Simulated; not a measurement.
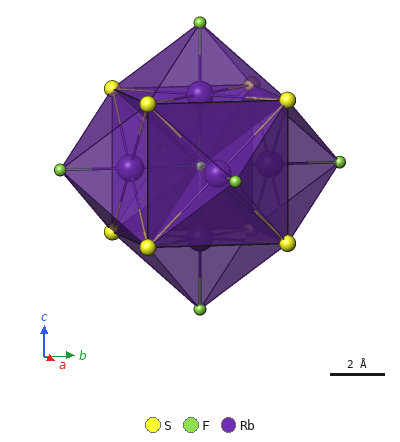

*The input geometry (polyhedral view of the cell of the calculation, seen slightly off an axis; polyhedra are completed across the faces of the cell). An atom can appear more than once, as a periodic image.*

# Rb$_{3}$SF: single-point calculation

- system: Rb$_{3}$SF (Pm-3m, 5 atoms in the cell)
- method: DFT PBE, scalar-relativistic, plane waves, PAW, no spin polarisation

It belongs to a series of runs on one base structure; here: volume × 1.000 of the coarse rest volume.

### Input
```yaml
crystal:
  lattice:
    - [5.3665, 0.0, 0.0]
    - [0.0, 5.3665, 0.0]
    - [0.0, 0.0, 5.3665]
  atoms:
    - { symbol: S, position: [0.0, 0.0, 0.0] }
    - { symbol: F, position: [0.5, 0.5, 0.5] }
    - { symbol: Rb, position: [0.5, 0.5, 0.0] }
    - { symbol: Rb, position: [0.5, 0.0, 0.5] }
    - { symbol: Rb, position: [0.0, 0.5, 0.5] }
basis:
  ecutwfc: 420
kpoints:
  mp_grid: { grid: [6, 6, 6] }
hamiltonian:
  xc: pbe
scf:
  occupations: { method: gaussian, width: 0.02 }
output:
  forces: true
  stress: true
  eigenvalues: true
```

Machine: 1 thread of Arm Neoverse N1, 54 GiB of memory available, shared host.

Command:
```bash
dft run input.yaml --threads 1 --pin off --max-ram 1228MiB --backend cpu --events-out ev --progress --plain --runs-dir out
```

### Output
```
Engine: dft, aarch64-unknown-linux-gnu
Pseudopotentials: kind: paw
Pseudopotential: S, paw, valence charge 6, recommended cutoff 420 eV (normal), S.paw
Pseudopotential: F, paw, valence charge 7, recommended cutoff 420 eV (normal), F.paw
Pseudopotential: Rb, paw, valence charge 9, recommended cutoff 420 eV (normal), Rb.paw
Functional definition: PBE
  parameter kappa = 0.804
  parameter beta = 0.06672455060314922
  exchange = pbe_x(kappa = kappa, mu = beta*pi^2/3)
  correlation = pbe_c(beta = beta)
Crystal: 5 atoms, lattice volume = 154.552 Å³
Basis set: ecut = 420 eV, 2969 PW (Γ), exchange–correlation on 72×72×72 points (8 copies of the dense FFT grid, shifted against one another)
Bands: 25, of which v1, the nominal top of the filled ones, is band 20 counted from 1 (19 counted from 0)
Symmetry: 48 space group operations
Space group: Pm-3m (ITA 221), of the structure as read, at distance tolerance 5.4e-5 Å
k-points: 20 of 216
Non-local potential: S, projectors of the file, l = 0: 2, l = 1: 2, l = 2: 2
Non-local potential: F, projectors of the file, l = 0: 2, l = 1: 2, l = 2: 1
Non-local potential: Rb, projectors of the file, l = 0: 3, l = 1: 2, l = 2: 2
PAW form: soft (Blöchl's): semilocal exchange-correlation on the pseudo side does not see the compensation charge
PAW one-centre angular grid: S, 110 points (default); XC on 64 Gauss nodes
PAW one-centre angular grid: F, 110 points (default); XC on 64 Gauss nodes
PAW one-centre angular grid: Rb, 110 points (default); XC on 64 Gauss nodes
Initial density: superposition of atomic densities (neutral atoms: chi_scale 0, normalization atom), corrected by the library's trained network
Initial wavefunctions: pseudopotential atomic-orbital guess
Functional: x = pbe(κ = 0.804, μ = 0.2195149727645171), c = pbe(β = 0.06672455060314922)
SCF iter   1: F=—  HF=-11517.660144 eV  |F-HF|=—  |Δ(HF+E_count)|=         —  Δρ=1.14e-3  dr2=3.49e-3  ethr=1.77e-3  ⟨swp⟩=7.8  Hψ=2625  notcnv=0
preconditioner: auto → Resta (q_TF=auto, 2.178 Å⁻¹)  ε∞=2.9  [insulator: Δε(μ)=1.947 eV  Ē_g=12.293 eV  σ=0.020 eV  W_gap=1.00  n_scr=26 (ndim 8)  ℏωp=16.9 eV  f_vac=0.000  D(μ)=0.00/eV (n_scr^D=0)  ε∞_Penn≈2.9]
SCF iter   2: F=—  HF=-11517.659452 eV  |F-HF|=—  |Δ(HF+E_count)|=   6.92e-4  Δρ=5.80e-4  dr2=6.03e-4  ethr=8.73e-6  ⟨swp⟩=2.1  Hψ=1102  notcnv=0  defer=20
SCF iter   3: F=—  HF=-11517.659406 eV  |F-HF|=—  |Δ(HF+E_count)|=   4.63e-5  Δρ=2.25e-4  dr2=1.89e-4  ethr=1.51e-6  ⟨swp⟩=2.0  Hψ=817  notcnv=0
automatic band count: iteration 3 solves 24 bands in place of 25: the levels show a gap, and the empty bands left out lie too high to hold charge; the band table lists the bands solved (type scf.n_extra_bands for more)
SCF iter   4: F=—  HF=-11517.659368 eV  |F-HF|=—  |Δ(HF+E_count)|=   3.85e-5  Δρ=9.89e-5  dr2=2.20e-5  ethr=4.72e-7  ⟨swp⟩=2.0  Hψ=615  notcnv=0
SCF iter   5: F=—  HF=-11517.660116 eV  |F-HF|=—  |Δ(HF+E_count)|=   7.48e-4  Δρ=2.52e-5  dr2=9.20e-7  ethr=5.51e-8  ⟨swp⟩=2.0  Hψ=868  notcnv=0
SCF iter   6: F=-11517.660117 eV  HF=-11517.660117 eV  |F-HF|=1.45e-8  |Δ(HF+E_count)|=   1.29e-6  Δρ=6.53e-6  dr2=4.90e-8  ethr=2.50e-10  ⟨swp⟩=3.8  Hψ=2429  notcnv=0
SCF 1 converged in 6 iterations: F = -11517.660117 eV  dr2 = 4.90e-8
  greatest PAW one-centre occupation: 0.973 electrons in one spin orbital (limit 2), on the Rb atom at site 4 (counted from 0), in its partial waves of l = 0
SCF converged after 6 iterations
Free energy (F): -11517.660117 eV
Harris-Foulkes:  -11517.660117 eV  (|F-HF|=1.45e-8)
Internal energy: -11517.660117 eV  (E = F + TS)
E sigma→0 (E₀):  -11517.660117 eV
Fermi energy:    5.320909 eV
--- Per-component energies (eV) ---
  E_band       = -275.043301
  E_kinetic    = 892.827059
  E_local      = -2566.821757  (includes V_loc(G=0)·N_el)
  E_nonlocal   = 621.158328
  E_hartree    = 781.606348
  E_xc         = -571.196402
  E_vxc        = -603.720529  (∫ρ·V_xc dr)
  E_paw        = -8654.615133  (= ΣΔE_a)
  E_vpaw       = -181.696443  (= ΣTr[D̂ρ^β])
  E_aug_tail   = 0.002061  (compensation charges beyond the density's cutoff)
  E_ewald      = -2020.620621
  E_smearing   = -0.000000  (= −TS)
  E_closure    = 0.000000  (closes the sum)
  Σ components = -11517.660117   (vs F -11517.660117, Δ=0.00e0)
--- Forces (eV/Å), atoms counted from 1 ---
  atom   1  S     -0.00000000     0.00000000    -0.00000000
  atom   2  F      0.00000000    -0.00000000     0.00000000
  atom   3  Rb    -0.00000000    -0.00000000     0.00000000
  atom   4  Rb    -0.00000000     0.00000000     0.00000000
  atom   5  Rb    -0.00000000     0.00000000     0.00000000
  max |Σ_I F_I| component: 7.00e-29 eV/Å
--- Stress (GPa, compression-positive) ---
        0.209958       0.000000      -0.000000
       -0.000000       0.209958       0.000000
        0.000000       0.000000       0.209958
  P = ⅓ Tr σ = 0.2100 GPa (2.100 kbar)
--- Band table (eV; the first three rows and the last of 20) ---
  k-point 0: bands = ["-22.5440", "-22.3534", "-22.3534", "-18.3283", "-7.0793", "-7.0793", "-7.0793", "-6.4434", "-6.4434", "-6.4434", "-6.2466", "-6.2466", "-6.2466", "-5.3382", "0.5163", "0.5163", "0.5163", "4.3272", "4.3272", "4.3272", "6.3144", "7.7328", "7.7328", "8.5968"]
  k-point 1: bands = ["-22.5321", "-22.3625", "-22.3533", "-18.3391", "-7.0507", "-7.0507", "-7.0035", "-6.4558", "-6.4558", "-6.4501", "-6.2946", "-6.2669", "-6.2669", "-5.2893", "0.3456", "0.5092", "0.5092", "4.0477", "4.2827", "4.2827", "6.7229", "7.9581", "8.0247", "8.6989"]
  k-point 2: bands = ["-22.5027", "-22.3862", "-22.3530", "-18.3607", "-6.9832", "-6.9832", "-6.8399", "-6.4972", "-6.4972", "-6.4635", "-6.3835", "-6.3014", "-6.3014", "-5.2050", "0.0134", "0.4955", "0.4955", "3.6453", "4.1992", "4.1992", "7.5094", "8.5401", "8.6627", "8.9660"]
  k-point 19: bands = ["-22.4029", "-22.4029", "-22.4029", "-18.4637", "-6.8858", "-6.8858", "-6.8858", "-6.8198", "-6.2120", "-6.2120", "-6.1947", "-6.1947", "-6.1947", "-5.2982", "-0.2582", "-0.2582", "-0.2582", "4.1173", "4.1173", "4.1173", "8.2577", "8.2577", "8.2577", "9.0006"]
```

### Summary

```tsv
quantity	value
outcome	converged
space group (tolerance 0.01 Å)	Pm-3m (221)
electrons treated	40
free energy	−11517.6601 eV
Fermi energy	5.321 eV
gap on the k-point mesh	1.99 eV
pressure	0.21 GPa
largest force (length of the vector)	under 0.001 eV/Å
wall time	8.3 s
peak memory	0.37 GiB
```
